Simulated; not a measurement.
## Run report: ScCu, geometry relaxation (part 1 of 2)

The run: geometry relaxation of ScCu (P1, 12 atoms in the cell). Method and program: DFT PBE, scalar-relativistic, plane waves, PAW, no spin polarisation.

The structure was built on a prototype by a generator; it need not be a known phase. It belongs to a series of runs on one base structure; here: elements placed on the hcp lattice at random, relaxed further on a centred mesh. Figures and captions count atoms from 1; the log counts them from 0 in places.

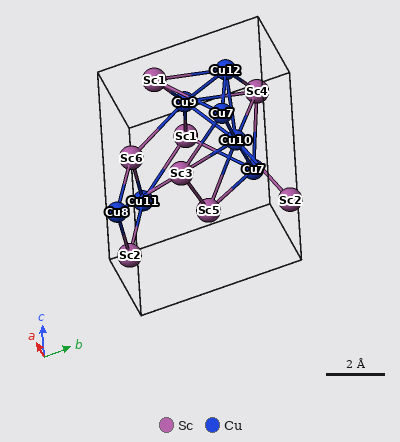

Figure 1. The starting structure (ball-and-stick view of the cell of the calculation, seen at an oblique angle; atoms are numbered from 1 in the order of the input). An atom can appear more than once, as a periodic image.

Results in brief

| quantity | value |
| --- | --- |
| outcome | converged |
| space group (tolerance 0.01 Å) | P1 (1) |
| electrons treated | 180 |
| free energy | −52567.4736 eV |
| Fermi energy | 11.898 eV |
| gap on the k-point mesh | none (metallic) |
| pressure | 0.03 GPa |
| final volume | 217.19 Å³ |
| largest force (length of the vector) at the end | 0.037 eV/Å |
| final cell | a = 5.703 Å, b = 6.554 Å, c = 6.552 Å, α = 76.69°, β = 71.12°, γ = 71.17° |
| hardware | 4 threads of Intel Xeon @ 2.50GHz (Skylake/Cascade Lake), 192 GiB of memory available, shared host |
| wall time | 2 min (CPU time 7.5 min) |
| peak memory | 1.3 GiB |

Input file
```yaml
crystal:
  lattice:
    - [4.9241794488, 2.840799191, -0.3885329385]
    - [0.1087965749, 4.7753344727, 4.5190555433]
    - [4.192443824, -2.2912186176, 4.5166436403]
  atoms:
    - { symbol: Sc, position: [0.9705639357, 0.337820397, 0.8677137203] }
    - { symbol: Sc, position: [0.4701023572, 0.0342804386, 0.1708068835] }
    - { symbol: Sc, position: [0.9019613494, 0.4537441633, 0.3547920619] }
    - { symbol: Sc, position: [0.0781539294, 0.8068757513, 0.9338094971] }
    - { symbol: Sc, position: [0.4025494043, 0.5207636343, 0.286447652] }
    - { symbol: Sc, position: [0.5781521745, 0.1001699313, 0.6401362799] }
    - { symbol: Cu, position: [0.9895603236, 0.7411460126, 0.5631410371] }
    - { symbol: Cu, position: [0.9360328044, 0.0525941682, 0.2564679844] }
    - { symbol: Cu, position: [0.4363803593, 0.4233055524, 0.8852127508] }
    - { symbol: Cu, position: [0.4883301791, 0.7304166509, 0.5740121161] }
    - { symbol: Cu, position: [0.1262586904, 0.0784999853, 0.5519983873] }
    - { symbol: Cu, position: [0.6266547244, 0.7186562072, 0.9110544288] }
  symmetry: { detect: false }
basis:
  ecutwfc: 420
kpoints:
  mp_grid: { grid: [4, 4, 4] }
hamiltonian:
  xc: pbe
scf:
  occupations: { method: gaussian, width: 0.1 }
  lower_state_search: "off"
output:
  forces: true
  stress: true
  eigenvalues: true
relax:
  adjacent_minimum: "off"
  f_tol: 0.04
  max_steps: 25
  cell: { stress_tol: 0.3 }
```

Launch command:
```bash
dft run input.yaml --threads 4 --pin off --max-ram 9216MiB --backend cpu --events-out ev --progress --plain --runs-dir out
```

Log
```
Engine: dft, x86_64-unknown-linux-gnu
Pseudopotentials: kind: paw
Pseudopotential: Sc, paw, valence charge 11, recommended cutoff 420 eV (normal), Sc.paw
Pseudopotential: Cu, paw, valence charge 19, recommended cutoff 420 eV (normal), Cu.paw
Functional definition: PBE
  parameter kappa = 0.804
  parameter beta = 0.06672455060314922
  exchange = pbe_x(kappa = kappa, mu = beta*pi^2/3)
  correlation = pbe_c(beta = beta)
Crystal: 12 atoms, lattice volume = 217.494 Å³
Basis set: ecut = 420 eV, 4245 PW (Γ), exchange–correlation on 80×90×90 points (8 copies of the dense FFT grid, shifted against one another)
Bands: 108, of which v1, the nominal top of the filled ones, is band 90 counted from 1 (89 counted from 0)
Symmetry: 1 space group operations
k-points: 36 of 64 (time reversal used)
Non-local potential: Sc, projectors of the file, l = 0: 3, l = 1: 2, l = 2: 3, l = 3: 1
Non-local potential: Cu, projectors of the file, l = 0: 3, l = 1: 2, l = 2: 3, l = 3: 1
PAW form: soft (Blöchl's): semilocal exchange-correlation on the pseudo side does not see the compensation charge
PAW one-centre angular grid: Sc, 590 points (default); XC on 64 Gauss nodes
PAW one-centre angular grid: Cu, 590 points (default); XC on 64 Gauss nodes
Initial density: superposition of atomic densities (neutral atoms: chi_scale 0, normalization atom), corrected by the library's trained network
Initial wavefunctions: pseudopotential atomic-orbital guess
Functional: x = pbe(κ = 0.804, μ = 0.2195149727645171), c = pbe(β = 0.06672455060314922)
SCF iter   1: F=—  HF=-52567.467904 eV  |F-HF|=—  |Δ(HF+E_count)|=         —  Δρ=3.92e-3  dr2=4.86e-2  ethr=1.77e-3  ⟨swp⟩=4.9  Hψ=11935  notcnv=0
preconditioner: auto → Kerker (q_TF=auto, 2.644 Å⁻¹)  [metal: Δε(μ)=0.014 eV  Ē_g=4.364 eV  σ=0.100 eV  W_gap=0.08  n_scr=64 (ndim 8)  ℏωp=23.1 eV  f_vac=0.000  D(μ)=7.17/eV (n_scr^D=56)]
SCF iter   2: F=—  HF=-52567.463760 eV  |F-HF|=—  |Δ(HF+E_count)|=   4.14e-3  Δρ=2.21e-3  dr2=1.93e-2  ethr=2.70e-5  ⟨swp⟩=2.0  Hψ=6496  notcnv=0
SCF iter   3: F=—  HF=-52567.461119 eV  |F-HF|=—  |Δ(HF+E_count)|=   2.64e-3  Δρ=1.43e-3  dr2=4.44e-3  ethr=1.07e-5  ⟨swp⟩=2.0  Hψ=5054  notcnv=0
SCF iter   4: F=—  HF=-52567.460431 eV  |F-HF|=—  |Δ(HF+E_count)|=   6.87e-4  Δρ=4.09e-4  dr2=3.33e-4  ethr=2.47e-6  ⟨swp⟩=2.0  Hψ=4931  notcnv=0
SCF iter   5: F=—  HF=-52567.460392 eV  |F-HF|=—  |Δ(HF+E_count)|=   3.95e-5  Δρ=1.20e-4  dr2=3.73e-5  ethr=1.85e-7  ⟨swp⟩=2.0  Hψ=5059  notcnv=0
SCF iter   6: F=—  HF=-52567.460243 eV  |F-HF|=—  |Δ(HF+E_count)|=   1.49e-4  Δρ=1.06e-4  dr2=1.55e-5  ethr=2.07e-8  ⟨swp⟩=2.0  Hψ=5210  notcnv=0
SCF iter   7: F=—  HF=-52567.460240 eV  |F-HF|=—  |Δ(HF+E_count)|=   2.81e-6  Δρ=2.57e-5  dr2=1.62e-6  ethr=8.62e-9  ⟨swp⟩=2.0  Hψ=6037  notcnv=0
SCF iter   8: F=—  HF=-52567.460240 eV  |F-HF|=—  |Δ(HF+E_count)|=   1.10e-7  Δρ=1.06e-5  dr2=2.72e-7  ethr=8.97e-10  ⟨swp⟩=2.1  Hψ=6315  notcnv=0
SCF iter   9: F=-52567.460240 eV  HF=-52567.460240 eV  |F-HF|=4.21e-8  |Δ(HF+E_count)|=   2.85e-8  Δρ=4.61e-6  dr2=4.13e-8  ethr=5.56e-11  ⟨swp⟩=7.8  Hψ=12735  notcnv=0
SCF 1 converged in 9 iterations: F = -52567.460240 eV  dr2 = 4.13e-8
  greatest PAW one-centre occupation: 1.000 electrons in one spin orbital (limit 2), on the Cu atom at site 6 (counted from 0), in its partial waves of l = 0
relax step   1: F+E_penalty+E_count = -52567.46024017 eV  Δ(F+E_penalty+E_count) = +0.000e0 eV  max|allowed force component| = 1.154e-1 eV/Å  Δτ_max = 0.0000 Å  P = -0.057 GPa  Ω = 217.494 Å³  (9 SCF iters, dr2 threshold 1.00e-7 eV, accepted)
Crystal: 12 atoms, lattice volume = 216.334 Å³
Basis set: ecut = 420 eV, 4235 PW (Γ), exchange–correlation on 80×90×90 points (8 copies of the dense FFT grid, shifted against one another)
Initial density: handed on by an earlier stage of this run
Initial wavefunctions: those handed on with the density
iter 1 solved again at ethr=2.12e-4 eV; its pass at ethr=3.10e-3 eV (dr2=3.82e-1 eV) is discarded
SCF iter   1: F=—  HF=-52567.515414 eV  |F-HF|=—  |Δ(HF+E_count)|=         —  Δρ=7.32e-3  dr2=3.82e-1  ethr=2.12e-4  ⟨swp⟩=1.0  Hψ=17690  notcnv=0
preconditioner: auto → Kerker (q_TF=auto, 2.646 Å⁻¹)  [metal: Δε(μ)=0.025 eV  Ē_g=4.354 eV  σ=0.100 eV  W_gap=0.14  n_scr=68 (ndim 8)  ℏωp=23.1 eV  f_vac=0.000  D(μ)=7.53/eV (n_scr^D=56)]
SCF iter   2: F=—  HF=-52567.476426 eV  |F-HF|=—  |Δ(HF+E_count)|=   3.90e-2  Δρ=3.75e-3  dr2=1.20e-1  ethr=2.12e-4  ⟨swp⟩=1.0  Hψ=3888  notcnv=0
SCF iter   3: F=—  HF=-52567.458259 eV  |F-HF|=—  |Δ(HF+E_count)|=   1.82e-2  Δρ=2.53e-3  dr2=1.12e-2  ethr=6.66e-5  ⟨swp⟩=2.0  Hψ=5093  notcnv=0
SCF iter   4: F=—  HF=-52567.455867 eV  |F-HF|=—  |Δ(HF+E_count)|=   2.39e-3  Δρ=6.60e-4  dr2=1.49e-3  ethr=6.20e-6  ⟨swp⟩=2.0  Hψ=5138  notcnv=0
SCF iter   5: F=—  HF=-52567.455607 eV  |F-HF|=—  |Δ(HF+E_count)|=   2.60e-4  Δρ=1.62e-4  dr2=1.21e-4  ethr=8.30e-7  ⟨swp⟩=2.2  Hψ=4576  notcnv=0
SCF iter   6: F=—  HF=-52567.455432 eV  |F-HF|=—  |Δ(HF+E_count)|=   1.75e-4  Δρ=1.32e-4  dr2=2.84e-5  ethr=6.70e-8  ⟨swp⟩=2.0  Hψ=5398  notcnv=0
SCF iter   7: F=—  HF=-52567.455427 eV  |F-HF|=—  |Δ(HF+E_count)|=   4.58e-6  Δρ=5.81e-5  dr2=5.85e-6  ethr=1.58e-8  ⟨swp⟩=2.0  Hψ=6444  notcnv=0
SCF iter   8: F=-52567.455426 eV  HF=-52567.455426 eV  |F-HF|=4.27e-7  |Δ(HF+E_count)|=   1.20e-6  Δρ=1.30e-5  dr2=4.25e-7  ethr=4.62e-10  ⟨swp⟩=4.8  Hψ=14769  notcnv=0
SCF 2 converged in 8 iterations: F = -52567.455426 eV  dr2 = 4.25e-7
relax step   2: F+E_penalty+E_count = -52567.45542586 eV  Δ(F+E_penalty+E_count) = +4.814e-3 eV  max|allowed force component| = 2.093e-1 eV/Å  Δτ_max = 0.0639 Å  P = +0.336 GPa  Ω = 216.334 Å³  energy of the carried Pulay correction = +3.083e-4 eV  (8 SCF iters, dr2 threshold 8.32e-7 eV, rejected (line search))
Crystal: 12 atoms, lattice volume = 217.190 Å³
Basis set: ecut = 420 eV, 4241 PW (Γ), exchange–correlation on 80×90×90 points (8 copies of the dense FFT grid, shifted against one another)
iter 1 solved again at ethr=6.92e-5 eV; its pass at ethr=3.10e-3 eV (dr2=1.25e-1 eV) is discarded
SCF iter   1: F=—  HF=-52567.493737 eV  |F-HF|=—  |Δ(HF+E_count)|=         —  Δρ=4.17e-3  dr2=1.26e-1  ethr=6.92e-5  ⟨swp⟩=1.0  Hψ=15183  notcnv=0
preconditioner: auto → Kerker (q_TF=auto, 2.644 Å⁻¹)  [metal: Δε(μ)=0.033 eV  Ē_g=4.396 eV  σ=0.100 eV  W_gap=0.18  n_scr=66 (ndim 8)  ℏωp=23.1 eV  f_vac=0.000  D(μ)=7.44/eV (n_scr^D=56)]
SCF iter   2: F=—  HF=-52567.480745 eV  |F-HF|=—  |Δ(HF+E_count)|=   1.30e-2  Δρ=2.14e-3  dr2=3.91e-2  ethr=6.92e-5  ⟨swp⟩=1.0  Hψ=3888  notcnv=0
SCF iter   3: F=—  HF=-52567.474659 eV  |F-HF|=—  |Δ(HF+E_count)|=   6.09e-3  Δρ=1.43e-3  dr2=3.58e-3  ethr=2.17e-5  ⟨swp⟩=2.0  Hψ=5273  notcnv=0
SCF iter   4: F=—  HF=-52567.473871 eV  |F-HF|=—  |Δ(HF+E_count)|=   7.88e-4  Δρ=3.85e-4  dr2=4.86e-4  ethr=1.99e-6  ⟨swp⟩=2.0  Hψ=6235  notcnv=0
SCF iter   5: F=—  HF=-52567.473789 eV  |F-HF|=—  |Δ(HF+E_count)|=   8.11e-5  Δρ=7.84e-5  dr2=3.60e-5  ethr=2.70e-7  ⟨swp⟩=2.2  Hψ=4490  notcnv=0
SCF iter   6: F=—  HF=-52567.473800 eV  |F-HF|=—  |Δ(HF+E_count)|=   1.09e-5  Δρ=4.09e-5  dr2=3.48e-6  ethr=2.00e-8  ⟨swp⟩=2.0  Hψ=5402  notcnv=0
SCF iter   7: F=—  HF=-52567.473667 eV  |F-HF|=—  |Δ(HF+E_count)|=   1.34e-4  Δρ=4.57e-5  dr2=2.96e-6  ethr=1.93e-9  ⟨swp⟩=2.0  Hψ=7056  notcnv=0
SCF iter   8: F=—  HF=-52567.473666 eV  |F-HF|=—  |Δ(HF+E_count)|=   6.78e-7  Δρ=8.53e-6  dr2=1.33e-7  ethr=1.64e-9  ⟨swp⟩=2.0  Hψ=6440  notcnv=0
SCF iter   9: F=—  HF=-52567.473666 eV  |F-HF|=—  |Δ(HF+E_count)|=   1.43e-8  Δρ=2.36e-6  dr2=1.59e-8  ethr=7.37e-11  ⟨swp⟩=2.0  Hψ=5092  notcnv=0
SCF iter  10: F=-52567.473666 eV  HF=-52567.473666 eV  |F-HF|=5.39e-9  |Δ(HF+E_count)|=  7.42e-10  Δρ=1.68e-6  dr2=4.25e-9  ethr=2.40e-12  ⟨swp⟩=5.4  Hψ=12973  notcnv=0
SCF 3 converged in 10 iterations: F = -52567.473666 eV  dr2 = 4.25e-9
relax step   3: F+E_penalty+E_count = -52567.47366615 eV  Δ(F+E_penalty+E_count) = -1.343e-2 eV  max|allowed force component| = 3.316e-2 eV/Å  Δτ_max = 0.0270 Å  P = +0.025 GPa  Ω = 217.190 Å³  energy of the carried Pulay correction = +8.050e-5 eV  (10 SCF iters, accepted)
Initial wavefunctions: pseudopotential atomic-orbital guess (no wavefunctions were taken with the density)
iter 1 solved again at ethr=8.03e-8 eV; its pass at ethr=3.10e-3 eV (dr2=1.45e-4 eV) is discarded
SCF iter   1: F=—  HF=-52567.473540 eV  |F-HF|=—  |Δ(HF+E_count)|=         —  Δρ=1.38e-4  dr2=8.78e-7  ethr=8.03e-8  ⟨swp⟩=3.3  Hψ=22196  notcnv=0
preconditioner: auto → Kerker (q_TF=auto, 2.644 Å⁻¹)  [metal: Δε(μ)=0.025 eV  Ē_g=4.375 eV  σ=0.100 eV  W_gap=0.14  n_scr=66 (ndim 8)  ℏωp=23.1 eV  f_vac=0.000  D(μ)=7.40/eV (n_scr^D=56)]
SCF iter   2: F=—  HF=-52567.473539 eV  |F-HF|=—  |Δ(HF+E_count)|=   1.08e-6  Δρ=6.99e-5  dr2=2.30e-7  ethr=4.88e-10  ⟨swp⟩=1.8  Hψ=4067  notcnv=0
SCF iter   3: F=—  HF=-52567.473584 eV  |F-HF|=—  |Δ(HF+E_count)|=   4.55e-5  Δρ=2.56e-6  dr2=7.79e-9  ethr=1.28e-10  ⟨swp⟩=2.1  Hψ=4722  notcnv=0
iter 4 did not close the SCF: its close was put off for the readings that it lacked (scf_convergence_deferred on its scf_iter line)
SCF iter   4: F=-52567.473584 eV  HF=-52567.473584 eV  |F-HF|=5.09e-11  |Δ(HF+E_count)|=   2.02e-9  Δρ=3.47e-7  dr2=2.74e-10  ethr=4.33e-12  ⟨swp⟩=2.0  Hψ=6930  notcnv=0
iter 5 did not close the SCF: its close was put off for the readings that it lacked (scf_convergence_deferred on its scf_iter line)
SCF iter   5: F=-52567.473584 eV  HF=-52567.473584 eV  |F-HF|=2.18e-11  |Δ(HF+E_count)|=  6.55e-11  Δρ=1.65e-7  dr2=6.91e-11  ethr=1.00e-12  ⟨swp⟩=1.0  Hψ=3888  notcnv=0
iter 6 did not close the SCF: its close was put off for the readings that it lacked (scf_convergence_deferred on its scf_iter line)
SCF iter   6: F=-52567.473584 eV  HF=-52567.473584 eV  |F-HF|=0.00e0  |Δ(HF+E_count)|=  7.28e-12  Δρ=8.64e-8  dr2=1.28e-11  ethr=1.00e-12  ⟨swp⟩=1.0  Hψ=3888  notcnv=0
iter 7 did not close the SCF: its close was put off for the readings that it lacked (scf_convergence_deferred on its scf_iter line)
SCF iter   7: F=-52567.473584 eV  HF=-52567.473584 eV  |F-HF|=2.91e-11  |Δ(HF+E_count)|=  7.28e-12  Δρ=4.11e-8  dr2=3.22e-12  ethr=1.00e-12  ⟨swp⟩=1.0  Hψ=3888  notcnv=0
SCF iter   8: F=-52567.473584 eV  HF=-52567.473584 eV  |F-HF|=7.28e-12  |Δ(HF+E_count)|=    0.00e0  Δρ=1.73e-8  dr2=7.25e-13  ethr=1.00e-12  ⟨swp⟩=1.0  Hψ=7920  notcnv=0
SCF 4 converged in 8 iterations: F = -52567.473584 eV  dr2 = 7.25e-13
relax step   4: F+E_penalty+E_count = -52567.47358443 eV  Δ(F+E_penalty+E_count) = +8.172e-5 eV  max|allowed force component| = 3.309e-2 eV/Å  Δτ_max = 0.0000 Å  P = +0.025 GPa  Ω = 217.190 Å³  stress off target by 2.07e-1 GPa  SCF on the basis re-selected at this cell (its energy is not comparable with the rows above)  (8 SCF iters)
```

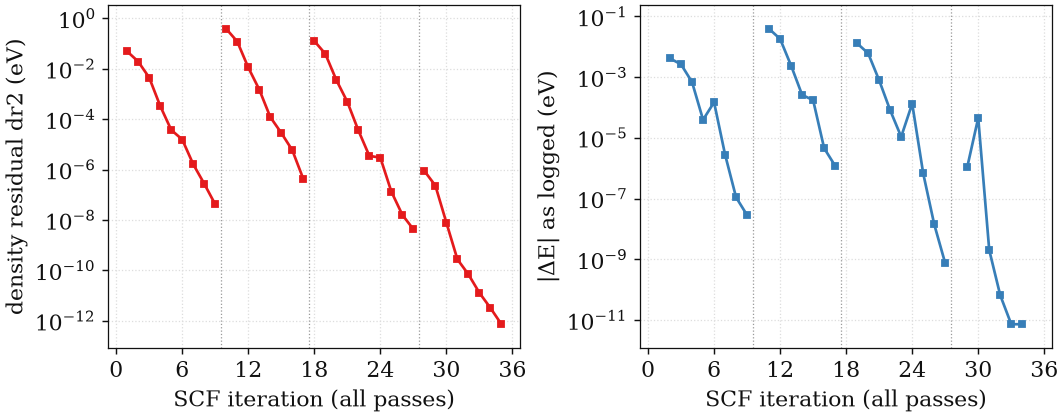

Figure 2. Convergence of the self-consistent field: density residual dr2 and size of the energy change against the SCF iteration. The dotted lines part the SCF passes of the relaxation: geometry steps, rejected trials and re-solves on a re-selected basis. The passes take 9, 8, 10 and 8 iterations.

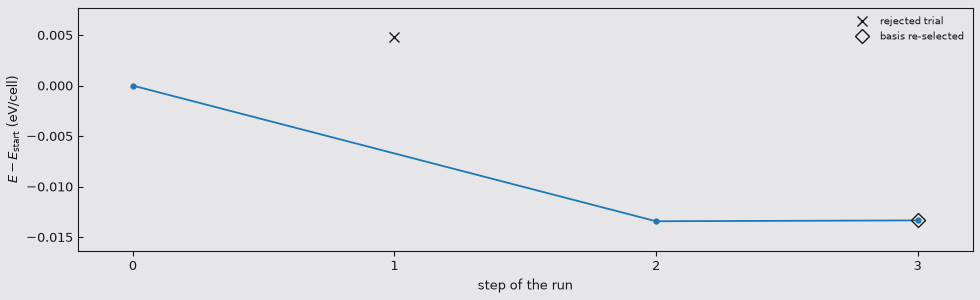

Figure 3. Progress of the relaxation, step by step (the first geometry is step 0 here and step 1 in the log).

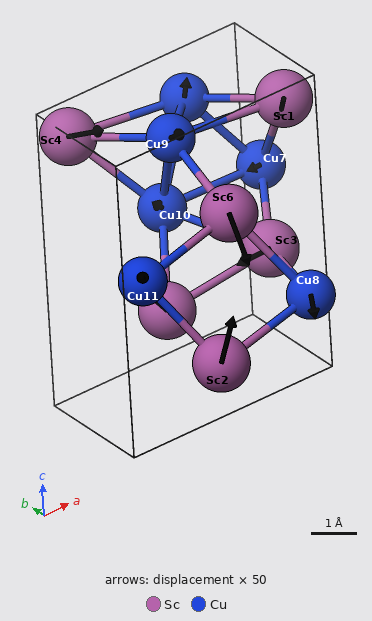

Figure 4. The starting structure with the displacements (without the part carried along by the change of the cell) as black arrows, magnified 50 times (ball-and-stick view of the cell of the calculation, seen slightly off an axis). Over 2 geometry steps the energy falls by 13.4 meV per cell of the calculation. Largest force component: 0.12 eV/Å at the start, 0.033 eV/Å at the end. Pressure: −0.06 GPa at the start and 0.03 GPa at the end. The line search rejected the trial step at point 1 (counted from 0) and went back. The largest moves relative to the cell, 0.027 Å, are those of Sc4 and Sc6. By element the largest moves are Sc 0.027 Å, Cu 0.012 Å. The volume changes by −0.1 %, with a 5.698 → 5.703 Å (+0.1 %), b 6.576 → 6.554 Å (−0.3 %), c 6.575 → 6.552 Å (−0.3 %), β 70.7° → 71.1°, γ 70.8° → 71.2°. Among the contacts that change: Sc1–Cu7 2.943 → 2.914 Å, Sc1–Cu9 2.931 → 2.915 Å, Sc3–Cu7 2.821 → 2.808 Å, Sc4–Cu12 2.873 → 2.862 Å. The space group stays P1 (No. 1). A last SCF at the same geometry on a re-selected plane-wave basis shifts the energy by +0.1 meV per cell of the calculation. (Atoms are counted from 1 in the order of the input.)
